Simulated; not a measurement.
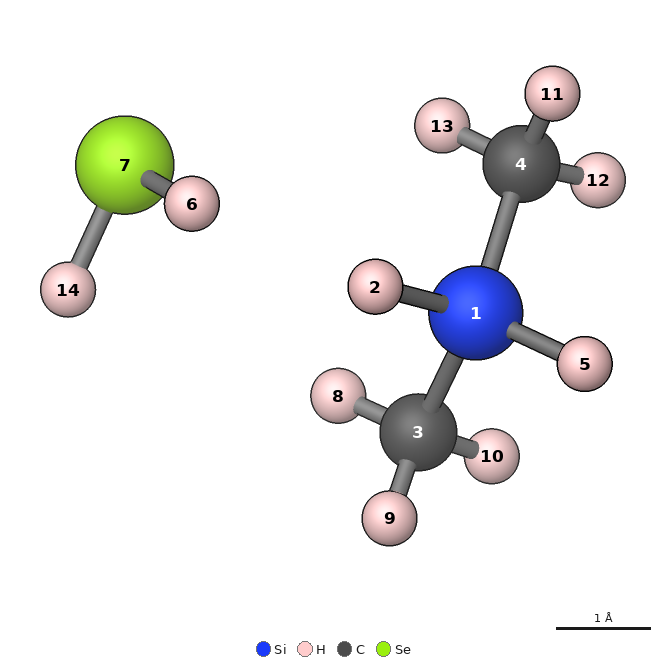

The geometry was computed by an optimisation with PBE0-D4/def2-TZVP.

Describe the coordination of atom 1.

Answer. Si1 has 4 neighbours (H2 at 1.49, C3 at 1.87, C4 at 1.87, H5 at 1.49 Å); the arrangement is tetrahedral.

How are the neighbours of atom 7 arranged?

Answer. Se7 has 2 neighbours (H6 at 1.47, H14 at 1.47 Å); the arrangement is bent.

What is the geometry at C4?

Answer. C4 has 4 neighbours (Si1 at 1.87, H11 at 1.09, H12 at 1.09, H13 at 1.09 Å); the arrangement is tetrahedral.

How are the neighbours of atom 3 arranged?

Answer. C3 has 4 neighbours (Si1 at 1.87, H8 at 1.09, H9 at 1.09, H10 at 1.09 Å); the arrangement is tetrahedral.

The PBE0-D4/def2-TZVP run behind this (14 atoms in its input) needed 23 s (wall time) on 8 threads of Intel Xeon 6975P-C. The host was shared, so the time is rough. The program was a development build.
